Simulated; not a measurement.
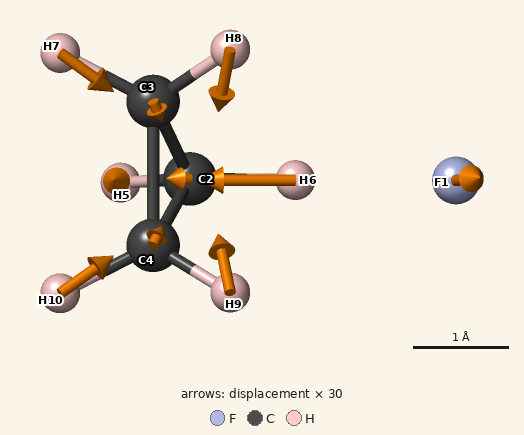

A relaxation of C3H6F (charge −1). The starting structure is drawn; orange arrows show the displacements, magnified 30 times. The two geometries are superimposed by the best rigid fit.

Style: ball-and-stick. Shown at a tilt.

The calculation used an electronic-structure code, RKS PBE0-D4/def2-TZVPD. Set-up: force threshold 0.005 eV/Å; at most 200 steps.

Which element moves most?

Answer. Hydrogen: up to 0.034 Å, against 0.022 Å for fluorine.

Describe the change and its energy.

Answer. The energy falls by 0.87 kcal/mol in 8 geometry steps. The largest force component goes from 0.56 to 0.0013 eV/Å. The largest move after the best rigid fit is that of H6, 0.034 Å. By element the largest moves are H 0.034 Å, F 0.022 Å, C 0.009 Å. Near-neighbour distances that change, for instance: C2–H6 1.139 → 1.115 Å, C3–H8 1.102 → 1.084 Å, C2–H5 1.103 → 1.087 Å, C3–C4 1.516 → 1.502 Å. The run took 20 s on 4 threads of Arm Neoverse V2 (shared host).
